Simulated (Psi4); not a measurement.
# C$_{3}$H$_{3}$F$_{3}$ (charge +1): single-point calculation

System: C$_{3}$H$_{3}$F$_{3}$, charge +1, multiplicity 2.
Method: wB97X-V/def2-SVP, UKS (Psi4 1.11).

The run did not end well. The geometry is that of the parent species in another charge or spin state. The geometry comes from this level: PBE0-D4/def2-TZVP.

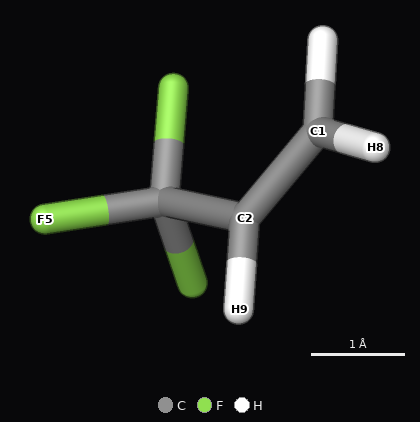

The input geometry (stick view, seen at a tilt; atoms are numbered from 1 in the order of the input). Bond lengths as drawn: C–C 1.32 to 1.49 Å, C–F 1.34 Å and C–H 1.08 Å.

Input file (run.py):
```python
import numpy as np
from ase.calculators.psi4 import Psi4
from ase import Atoms

a = Atoms(['C', 'C', 'C', 'F', 'F', 'F', 'H', 'H', 'H'], positions=[
    [0.185110, -1.279250, 0.558490],
    [-0.498610, -0.194110, 0.244670],
    [0.092490, 0.961700, -0.490280],
    [-0.564360, 1.187930, -1.638800],
    [0.002970, 2.088280, 0.233990],
    [1.380490, 0.784820, -0.795380],
    [1.229760, -1.386130, 0.292520],
    [-0.283400, -2.095970, 1.093340],
    [-1.544440, -0.067270, 0.501440],
])
calc = Psi4(atoms=a, method='wb97x-v', basis='def2-SVP', memory='1600MB', num_threads=1, charge=1, multiplicity=2, label='calc', reference='uks')
calc.psi4.set_options({'puream': True, 'e_convergence': 1e-09, 'd_convergence': 1e-08, 'scf_type': 'pk', 'dft_radial_points': 99, 'dft_spherical_points': 590, 'maxiter': 100})
a.calc = calc

print(f'energy: {a.get_potential_energy():.6f} eV')
```

Hardware: 1 thread of Intel Xeon @ 2.50GHz (Skylake/Cascade Lake), 12 GiB of memory available, shared host.

Run as:
```bash
python run.py
```

Log:
```
=> Loading Basis Set <=

    Name: DEF2-SVP
    Role: ORBITAL
    Keyword: BASIS

         ---------------------------------------------------------
                                   SCF
                              UKS Reference
                        1 Threads,   1525 MiB Core
         ---------------------------------------------------------

  ==> Geometry <==

    Molecular point group: c1
    Full point group: C1

    Geometry (in Angstrom), charge = 1, multiplicity = 2:

       Center              X                  Y                   Z               Mass
    ------------   -----------------  -----------------  -----------------  -----------------
         C            0.056940028827    -1.981571861134     0.934911199973    12.000000000000
         C           -0.626779971173    -0.896431861134     0.621091199973    12.000000000000
         C           -0.035679971173     0.259378138866    -0.113858800027    12.000000000000
         F           -0.692529971173     0.485608138866    -1.262378800027    18.998403162730
         F           -0.125199971173     1.385958138866     0.610411199973    18.998403162730
         F            1.252320028827     0.082498138866    -0.418958800027    18.998403162730
         H            1.101590028827    -2.088451861134     0.668941199973     1.007825032230
         H           -0.411569971173    -2.798291861134     1.469761199973     1.007825032230
         H           -1.672609971173    -0.769591861134     0.877861199973     1.007825032230

  Running in c1 symmetry.

  Rotational constants: A =      0.18222  B =      0.09877  C =      0.09631 [cm^-1]
  Rotational constants: A =   5462.74941  B =   2961.10772  C =   2887.27816 [MHz]
  Nuclear repulsion =  252.905332097019226

  Charge       = 1
  Multiplicity = 2
  Electrons    = 47
  Nalpha       = 24
  Nbeta        = 23

  ==> Algorithm <==

  SCF Algorithm Type is PK.
  DIIS enabled.
  MOM disabled.
  Fractional occupation disabled.
  Guess Type is SAD.
  Energy threshold   = 1.00e-09
  Density threshold  = 1.00e-08
  Integral threshold = 1.00e-12

  ==> Primary Basis <==

  Basis Set: DEF2-SVP
    Blend: DEF2-SVP
    Number of shells: 45
    Number of basis functions: 99
    Number of Cartesian functions: 105
    Spherical Harmonics?: true
    Max angular momentum: 2

  ==> DFT Potential <==

   => LibXC <=

    Version 7.1.2

   => Composite Functional: WB97X-V <=

    wB97X-V Hyb-GGA Exchange-Correlation Functional

    Deriv               =              1
    GGA                 =           TRUE
    Meta                =          FALSE

    Exchange Hybrid     =           TRUE
    MP2 Hybrid          =          FALSE

   => Exchange-Correlation Functionals <=

    1.0000   wB97X-V range-separated functional

   => Exact (HF) Exchange <=

    0.8330            HF,LR [omega = 0.3000]
    0.1670               HF

   => LibXC Density Thresholds  <==

    XC_HYB_GGA_XC_WB97X_V:  1.00E-14

   => VV10 Non-Local Parameters <=

    VV10 B              =     6.0000E+00
    VV10 C              =     1.0000E-02

   => Molecular Quadrature <=

    Radial Scheme          =       TREUTLER
    Pruning Scheme         =           NONE
    Nuclear Scheme         =       TREUTLER

    Blocking Scheme        =         OCTREE
    BS radius alpha        =              1
    Pruning alpha          =              1
    Radial Points          =             99
    Spherical Points       =            590
    Total Points           =         496463
    Total Blocks           =           3569
    Max Points             =            256
    Max Functions          =             97
    Weights Tolerance      =       1.00E-15

  ==> Integral Setup <==

  Using in-core PK algorithm.
   Calculation information:
      Number of atoms:                   9
      Number of AO shells:              45
      Number of primitives:             87
      Number of atomic orbitals:       105
      Number of basis functions:        99

      Integral cutoff                 1.00e-12
      Number of threads:                 1

  Performing in-core PK
  Using 36761175 doubles for integral storage.
  We computed 487530 shell quartets total.
  Whereas there are 536130 unique shell quartets.

  Computing range-separated integrals for PK
  We computed 487530 wK shell quartets total.
  Whereas there are 536130 wK unique shell quartets.

  ==> DiskJK: Disk-Based J/K Matrices <==

    J tasked:                  Yes
    K tasked:                  Yes
    wK tasked:                 Yes
    Omega:               3.000E-01
    Memory [MiB]:              732
    Schwarz Cutoff:          1E-12

  Cached 33.3% of DFT collocation blocks in 0.362 [GiB].

  Minimum eigenvalue in the overlap matrix is 2.3854310984E-03.
  Reciprocal condition number of the overlap matrix is 4.5510935456E-04.
    Using symmetric orthogonalization.

  ==> Pre-Iterations <==

  SCF Guess: Superposition of Atomic Densities via on-the-fly atomic UHF (no occupation information).

   -------------------------
    Irrep   Nso     Nmo
   -------------------------
     A         99      99
   -------------------------
    Total      99      99
   -------------------------

  ==> Iterations <==

                        Total Energy        Delta E     RMS |[F,P]|

   @UKS iter SAD:  -414.60208524594668   -4.14602e+02   0.00000e+00
   @UKS iter   1:  -414.56928082368768    3.28044e-02   5.60981e-03 DIIS/ADIIS
   @UKS iter   2:  -414.59055792149127   -2.12771e-02   5.63218e-03 DIIS/ADIIS
   @UKS iter   3:  -414.70155304395360   -1.10995e-01   7.78238e-04 DIIS/ADIIS
   @UKS iter   4:  -414.70415051103669   -2.59747e-03   2.28794e-04 DIIS/ADIIS
   @UKS iter   5:  -414.70451265334583   -3.62142e-04   6.82838e-05 DIIS
   @UKS iter   6:  -414.70456468693766   -5.20336e-05   3.74719e-05 DIIS
   @UKS iter   7:  -414.70459436600163   -2.96791e-05   2.07973e-05 DIIS
   @UKS iter   8:  -414.70461295144003   -1.85854e-05   1.27830e-05 DIIS
   @UKS iter   9:  -414.70462134662120   -8.39518e-06   1.04110e-05 DIIS
   @UKS iter  10:  -414.70462928008118   -7.93346e-06   1.08343e-05 DIIS
   @UKS iter  11:  -414.70462688472355    2.39536e-06   1.02098e-05 DIIS
   @UKS iter  12:  -414.70462109674872    5.78797e-06   5.59974e-06 DIIS
   @UKS iter  13:  -414.70462159257420   -4.95825e-07   2.34827e-06 DIIS
   @UKS iter  14:  -414.70462190566712   -3.13093e-07   1.02122e-06 DIIS
   @UKS iter  15:  -414.70462196798923   -6.23221e-08   5.33664e-07 DIIS
   @UKS iter  16:  -414.70462197994158   -1.19524e-08   3.58582e-07 DIIS
   @UKS iter  17:  -414.70462198463616   -4.69458e-09   2.00000e-07 DIIS
   @UKS iter  18:  -414.70462198575979   -1.12362e-09   1.10528e-07 DIIS
   @UKS iter  19:  -414.70462198604997   -2.90186e-10   5.29649e-08 DIIS
   @UKS iter  20:  -414.70462198611619   -6.62226e-11   3.10579e-08 DIIS
   @UKS iter  21:  -414.70462198614439   -2.81943e-11   1.68794e-08 DIIS
   @UKS iter  22:  -414.70462198615377   -9.37916e-12   1.67394e-08 DIIS
   @UKS iter  23:  -414.70462198616889   -1.51203e-11   1.67724e-08 DIIS
   @UKS iter  24:  -414.70462198616912   -2.27374e-13   1.68334e-08 DIIS
   @UKS iter  25:  -414.70462198616229    6.82121e-12   1.51648e-08 DIIS
   @UKS iter  26:  -414.70462198616042    1.87583e-12   1.30955e-08 DIIS
```

What the run reported:

```csv
quantity,value
outcome,stopped at the time limit
wall time,12 min
peak memory,0.91 GiB
```

The run was cut off by its time limit, so the output is incomplete.
